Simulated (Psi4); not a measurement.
# C$_{2}$H$_{3}$B: property calculation

C$_{2}$H$_{3}$B (BH2(CCH)), SMILES [H]B([H])C#C, computed with r2SCAN/may-cc-pVTZ, RKS (Psi4 1.11).

The geometry comes from this level: GFN2-xTB.

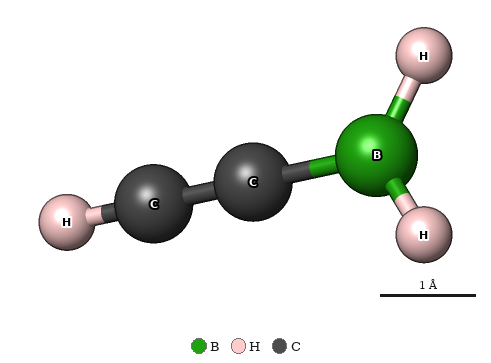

The structure (ball-and-stick view, seen at a tilt). Bond lengths as drawn: B–C 1.50 Å, B–H 1.17 Å, C–C 1.21 Å and C–H 1.05 Å.

**The input (c2h3b.inp)**
```
memory 1600 MB

molecule m {
  0 1
  B      1.07336444     1.85487957     0.01012893
  H      3.27619929     1.83673820     0.18961512
  H     -0.03992991     3.75717238    -0.16236527
  C     -0.34336324    -0.59295826    -0.00100155
  C     -1.48320824    -2.56857244    -0.01298242
  H     -2.48308123    -4.28724056    -0.02341371
  units bohr
  symmetry c1
}

set puream true
set scf_type pk
set dft_radial_points 99
set dft_spherical_points 590

energy_value, wavefunction = energy("r2scan/may-cc-pVTZ", return_wfn=True)
oeprop(wavefunction, "DIPOLE", "QUADRUPOLE", "MULLIKEN_CHARGES", "LOWDIN_CHARGES")
```

Machine: 1 thread of AMD EPYC (Zen 5), 16 GiB of memory available, shared host.

Launch command:
```bash
psi4 -i c2h3b.inp -o c2h3b.out -n 1
```

**What the program printed**
```
Psi4 1.11 release

   => Loading Basis Set <=

    Name: MAY-CC-PVTZ
    Role: ORBITAL
    Keyword: BASIS

         ---------------------------------------------------------
                                   SCF
                              RKS Reference
                        1 Threads,   1525 MiB Core
         ---------------------------------------------------------

  ==> Geometry <==

    Molecular point group: c1
    Full point group: C1

    Geometry (in Bohr), charge = 0, multiplicity = 1:

       Center              X                  Y                   Z               Mass
    ------------   -----------------  -----------------  -----------------  -----------------
         B            1.319015136419     2.280842064940     0.011507451321    11.009305360000
         H            3.521849986419     2.262700694940     0.190993641321     1.007825032230
         H            0.205720786419     4.183134874940    -0.160986748679     1.007825032230
         C           -0.097712543581    -0.166995765060     0.000376971321    12.000000000000
         C           -1.237557543581    -2.142609945060    -0.011603898679    12.000000000000
         H           -2.237430533581    -3.861278065060    -0.022035188679     1.007825032230

  Running in c1 symmetry.

  Rotational constants: A =      8.06712  B =      0.30349  C =      0.29249 [cm^-1]
  Rotational constants: A = 241846.17319  B =   9098.39085  C =   8768.51736 [MHz]
  Nuclear repulsion =   47.010411230103529

  Charge       = 0
  Multiplicity = 1
  Electrons    = 20
  Nalpha       = 10
  Nbeta        = 10

  ==> Algorithm <==

  SCF Algorithm Type is PK.
  DIIS enabled.
  MOM disabled.
  Fractional occupation disabled.
  Guess Type is SAD.
  Energy threshold   = 1.00e-06
  Density threshold  = 1.00e-06
  Integral threshold = 1.00e-12

  ==> Primary Basis <==

  Basis Set: MAY-CC-PVTZ
    Blend: MAY-CC-PVTZ
    Number of shells: 54
    Number of basis functions: 144
    Number of Cartesian functions: 162
    Spherical Harmonics?: true
    Max angular momentum: 3

  ==> DFT Potential <==

   => LibXC <=

    Version 7.1.2

   => Composite Functional: R2SCAN <=

    r2SCAN Meta-GGA XC Functional  (0.1021/acs.jpclett.0c02405)

    Deriv               =              1
    GGA                 =           TRUE
    Meta                =           TRUE

    Exchange Hybrid     =          FALSE
    MP2 Hybrid          =          FALSE

   => Exchange Functionals <=

    1.0000   XC_MGGA_X_R2SCAN

   => Correlation Functionals <=

    1.0000   XC_MGGA_C_R2SCAN

   => LibXC Density Thresholds  <==

    XC_MGGA_C_R2SCAN:  1.00E-15
    XC_MGGA_X_R2SCAN:  1.00E-11

   => Molecular Quadrature <=

    Radial Scheme          =       TREUTLER
    Pruning Scheme         =           NONE
    Nuclear Scheme         =       TREUTLER

    Blocking Scheme        =         OCTREE
    BS radius alpha        =              1
    Pruning alpha          =              1
    Radial Points          =             99
    Spherical Points       =            590
    Total Points           =         338837
    Total Blocks           =           2456
    Max Points             =            256
    Max Functions          =            144
    Weights Tolerance      =       1.00E-15

  ==> Integral Setup <==

  Using in-core PK algorithm.
   Calculation information:
      Number of atoms:                   6
      Number of AO shells:              54
      Number of primitives:            108
      Number of atomic orbitals:       162
      Number of basis functions:       144

      Integral cutoff                 1.00e-12
      Number of threads:                 1

  Performing in-core PK
  Using 109004040 doubles for integral storage.
  We computed 1068660 shell quartets total.
  Whereas there are 1103355 unique shell quartets.

  ==> DiskJK: Disk-Based J/K Matrices <==

    J tasked:                  Yes
    K tasked:                   No
    wK tasked:                  No
    Memory [MiB]:             1029
    Schwarz Cutoff:          1E-12

  Cached 3.7% of DFT collocation blocks in 0.101 [GiB].

  Minimum eigenvalue in the overlap matrix is 7.4107164133E-05.
  Reciprocal condition number of the overlap matrix is 9.5286136596E-06.
    Using symmetric orthogonalization.

  ==> Pre-Iterations <==

  SCF Guess: Superposition of Atomic Densities via on-the-fly atomic UHF (no occupation information).

   -------------------------
    Irrep   Nso     Nmo
   -------------------------
     A        144     144
   -------------------------
    Total     144     144
   -------------------------

  ==> Iterations <==

                        Total Energy        Delta E     RMS |[F,P]|

   @RKS iter SAD:  -101.90900269070524   -1.01909e+02   0.00000e+00
   @RKS iter   1:  -102.44827510380037   -5.39272e-01   5.07944e-03 ADIIS/DIIS
   @RKS iter   2:  -102.21707880081946    2.31196e-01   6.35082e-03 ADIIS/DIIS
   @RKS iter   3:  -102.67580622599777   -4.58727e-01   2.35883e-03 ADIIS/DIIS
   @RKS iter   4:  -102.72704751681346   -5.12413e-02   1.08962e-03 ADIIS/DIIS
   @RKS iter   5:  -102.74019563413819   -1.31481e-02   2.16142e-04 ADIIS/DIIS
   @RKS iter   6:  -102.74083417617346   -6.38542e-04   4.87198e-05 DIIS
   @RKS iter   7:  -102.74086719996113   -3.30238e-05   2.87867e-06 DIIS
   @RKS iter   8:  -102.74086729535513   -9.53940e-08   6.55227e-07 DIIS
  Energy and wave function converged.

  ==> Post-Iterations <==

   Electrons on quadrature grid:
      Ntotal   =   19.9999999744 ; deviation = -2.555e-08

    Orbital Energies [Eh]
    ---------------------

    Doubly Occupied:

       1A    -10.059085     2A    -10.038606     3A     -6.644611
       4A     -0.732822     5A     -0.557302     6A     -0.491811
       7A     -0.372440     8A     -0.350699     9A     -0.293861
      10A     -0.261123

    Virtual:

      11A     -0.112177    12A     -0.000824    13A      0.021027
      14A      0.031382    15A      0.044620    16A      0.055555
      17A      0.057552    18A      0.073389    19A      0.095191
      20A      0.097265    21A      0.118144    22A      0.136865
      23A      0.137349    24A      0.139733    25A      0.151006
      26A      0.162328    27A      0.189049    28A      0.227066
      29A      0.243490    30A      0.313648    31A      0.315153
      32A      0.345800    33A      0.355432    34A      0.397048
      35A      0.438124    36A      0.453231    37A      0.467854
      38A      0.485145    39A      0.501785    40A      0.520603
      41A      0.533351    42A      0.554826    43A      0.567305
      44A      0.588368    45A      0.588689    46A      0.603468
      47A      0.704854    48A      0.724148    49A      0.773072
      50A      0.827247    51A      0.831572    52A      0.867336
      53A      0.879074    54A      0.974212    55A      0.975327
      56A      1.024805    57A      1.073293    58A      1.074354
      59A      1.176277    60A      1.184195    61A      1.190733
      62A      1.355533    63A      1.403864    64A      1.405135
      65A      1.417676    66A      1.489360    67A      1.507038
      68A      1.521815    69A      1.566825    70A      1.666775
      71A      1.743889    72A      1.757785    73A      1.878254
      74A      1.968017    75A      1.999318    76A      2.013150
      77A      2.051192    78A      2.074106    79A      2.078958
      80A      2.137622    81A      2.141116    82A      2.230907
      83A      2.345884    84A      2.407508    85A      2.423807
      86A      2.529420    87A      2.550655    88A      2.598710
      89A      2.607915    90A      2.613092    91A      2.627708
      92A      2.695184    93A      2.703432    94A      2.929375
      95A      2.936842    96A      2.969518    97A      2.974626
      98A      2.989502    99A      2.999033   100A      3.031862
     101A      3.040723   102A      3.065967   103A      3.094734
     104A      3.177645   105A      3.188585   106A      3.238232
     107A      3.249044   108A      3.316021   109A      3.467032
     110A      3.508036   111A      3.599766   112A      3.650791
     113A      3.660313   114A      3.766047   115A      3.771330
     116A      3.832974   117A      3.945753   118A      4.034308
     119A      4.053257   120A      4.065752   121A      4.078855
     122A      4.149795   123A      4.244040   124A      4.267044
     125A      4.376693   126A      4.449353   127A      4.551422
     128A      4.583056   129A      4.672188   130A      4.691657
     131A      4.759294   132A      4.834170   133A      5.061834
     134A      5.091586   135A      5.206878   136A      5.210345
     137A      5.687612   138A      5.704110   139A      5.956125
     140A      6.068655   141A      6.272529   142A      8.661393
     143A     10.608758   144A     16.504515

    Final Occupation by Irrep:
              A
    DOCC [    10 ]
    NA   [    10 ]
    NB   [    10 ]

  @RKS Final Energy:  -102.74086729535513

   => Energetics <=

    Nuclear Repulsion Energy =             47.0104112301035286
    One-Electron Energy =                -229.4809141599072291
    Two-Electron Energy =                  95.6178542677301522
    DFT Exchange-Correlation Energy =     -15.8882186332815856
    Empirical Dispersion Energy =           0.0000000000000000
    VV10 Nonlocal Energy =                  0.0000000000000000
    Total Energy =                       -102.7408672953551303

Computation Completed

Properties will be evaluated at   0.000000,   0.000000,   0.000000 [a0]

Properties computed using the SCF density matrix

 Multipole Moments:

 ------------------------------------------------------------------------------------
     Multipole            Electronic (a.u.)      Nuclear  (a.u.)        Total (a.u.)
 ------------------------------------------------------------------------------------

 L = 1.  Multiply by 2.5417464519 to convert [e a0] to [Debye]
 Dipole X            :         -0.2638630            0.0735954           -0.1902676
 Dipole Y            :         -0.4580021            0.1311336           -0.3268685
 Dipole Z            :         -0.0001509           -0.0018526           -0.0020035
 Magnitude           :                                                    0.3782180

 ------------------------------------------------------------------------------------

	total time  =         34 seconds =       0.57 minutes

Properties will be evaluated at   0.000000,   0.000000,   0.000000 [a0]
OEProp: No title given, name of density matrix used for the following properties is 'SCF density'

 Multipole Moments:

 ------------------------------------------------------------------------------------
     Multipole            Electronic (a.u.)      Nuclear  (a.u.)        Total (a.u.)
 ------------------------------------------------------------------------------------

 L = 1.  Multiply by 2.5417464519 to convert [e a0] to [Debye]
 Dipole X            :         -0.2638630            0.0735954           -0.1902676
 Dipole Y            :         -0.4580021            0.1311336           -0.3268685
 Dipole Z            :         -0.0001509           -0.0018526           -0.0020035
 Magnitude           :                                                    0.3782180

 L = 2.  Multiply by 1.3450342976 to convert [e a0^2] to [Debye ang]
 Quadrupole XX       :        -49.5547985           35.3974269          -14.1573716
 Quadrupole XY       :        -46.6862862           48.5186418            1.8323556
 Quadrupole XZ       :         -0.9491600            0.8506693           -0.0984907
 Quadrupole YY       :       -103.3150575           91.2510925          -12.0639650
 Quadrupole YZ       :         -0.0473184            0.1238476            0.0765292
 Quadrupole ZZ       :        -13.9508515            0.0643517          -13.8864998
 Traceless XX        :          6.0521040           -6.8401968           -0.7880928
 Traceless YY        :        -47.7081550           49.0134688            1.3053138
 Traceless ZZ        :         41.6560510          -42.1732720           -0.5172210

 ------------------------------------------------------------------------------------
  Mulliken Charges: (a.u.)
   Center  Symbol    Alpha    Beta     Spin     Total
       1     B     2.56887  2.56887  0.00000 -0.13775
       2     H     0.48276  0.48276  0.00000  0.03447
       3     H     0.48277  0.48277  0.00000  0.03445
       4     C     3.09687  3.09687  0.00000 -0.19373
       5     C     2.95096  2.95096  0.00000  0.09808
       6     H     0.41776  0.41776  0.00000  0.16447

   Total alpha = 10.00000, Total beta = 10.00000, Total charge =  0.00000

  Lowdin Charges: (a.u.)
   Center  Symbol    Alpha    Beta     Spin     Total
       1     B     2.52142  2.52142  0.00000 -0.04284
       2     H     0.49883  0.49883  0.00000  0.00234
       3     H     0.49878  0.49878  0.00000  0.00244
       4     C     3.02486  3.02486  0.00000 -0.04972
       5     C     2.94665  2.94665  0.00000  0.10669
       6     H     0.50946  0.50946  0.00000 -0.01891

  Total alpha = 10.00000, Total beta = 10.00000, Total charge =  0.00000

    Psi4 run time: 0:00:34.05
```

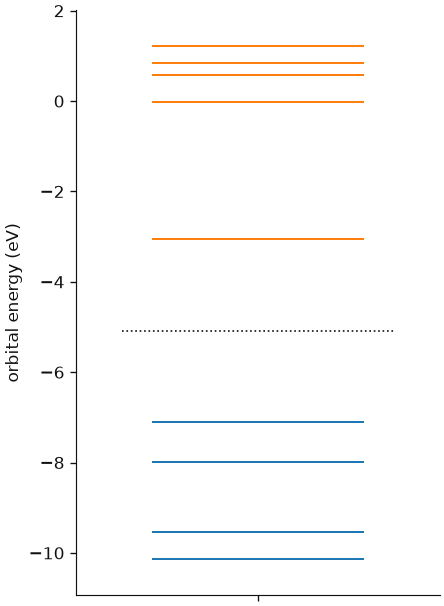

Orbital energies near the frontier; the dotted line parts filled from empty levels, and levels within 0.02 eV of each other stand side by side. Highest filled −7.11 eV, lowest empty −3.05 eV, 4.06 eV apart.

**Key numbers**

| quantity | value |
| --- | --- |
| outcome | converged |
| total energy | −102.740867 hartree |
| basis functions | 144 |
| HOMO | −7.11 eV |
| LUMO | −3.05 eV |
| dipole moment | 0.96 D |
| wall time | 35 s |
| peak memory | 1.2 GiB |
